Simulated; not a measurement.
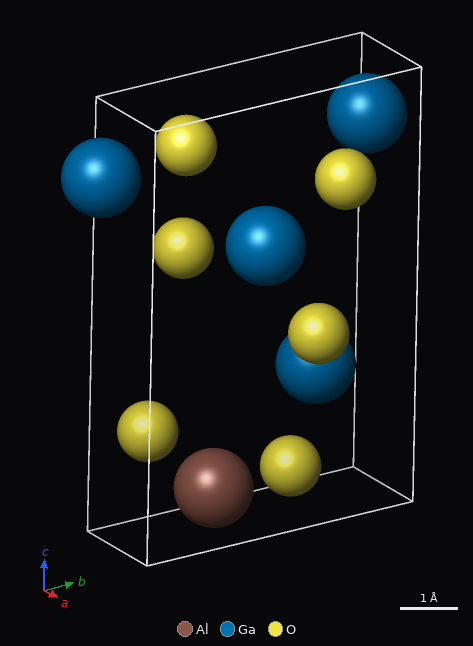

Structure drawing (spheres-only), viewed slightly off an axis. Thin lines show the simulation cell, with boundary atoms drawn in all their periodic places.

```
CELL_PARAMETERS angstrom
3.05397 0.00000 0.00000
0.58375 4.92085 0.00000
0.44539 1.51027 7.87185
ATOMIC_POSITIONS crystal
Al 0.62272 0.33226 0.10044
Ga 0.28587 0.96018 0.84215
Ga 0.21192 0.80200 0.28300
Ga 0.75208 0.48139 0.64536
O 0.71610 0.69667 0.40879
O 0.36929 0.67888 0.07923
O 0.29046 0.27435 0.63417
O 0.81782 0.76275 0.76277
O 0.73365 0.17756 0.92017
O 0.13147 0.19066 0.21224
```

Setup: DFT r2SCAN, scalar-relativistic, plane waves, PAW; a 500 eV plane-wave basis, a 10×6×4 mesh of k-points, Gaussian smearing of 0.02 eV, no spin polarisation.

What are the atomic charges by Bader's partition?

Answer. Al +2.56 e; Ga +1.93 to +2.02 e; O -1.58 to -1.28 e.

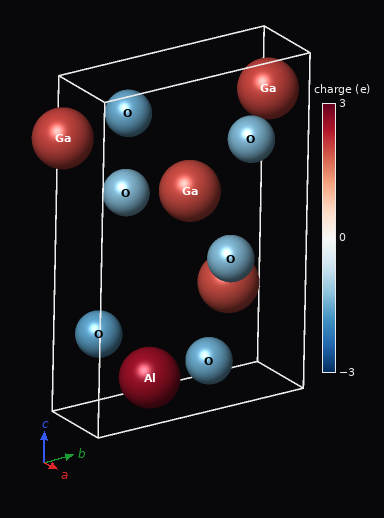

The atoms coloured by those charges.

Its origin is a structure type filled with these elements by a generator (whether the compound takes this form wasn't checked). Earlier steps of the study, as a rule a relaxation of our own, may have changed the cell and positions, so they can lie some per cent off the listed ones. It went into a calculation with the program.

At this level of theory the run's own cell isn't at rest (stretched, at -7 GPa), so its distances can differ from those at equilibrium, the more so the softer the solid.

Run time: the r2SCAN single point behind this (10 atoms in its input) took 1.9 min of wall time on 4 threads of Intel Xeon 6975P-C (Granite Rapids), with a peak memory of 2.4 GiB. Launch command: `dft run input.yaml --threads 4 --pin off --max-ram 8192MiB --backend cpu --events-out ev --progress --plain --runs-dir out`. The host was shared, and the program was a development build.
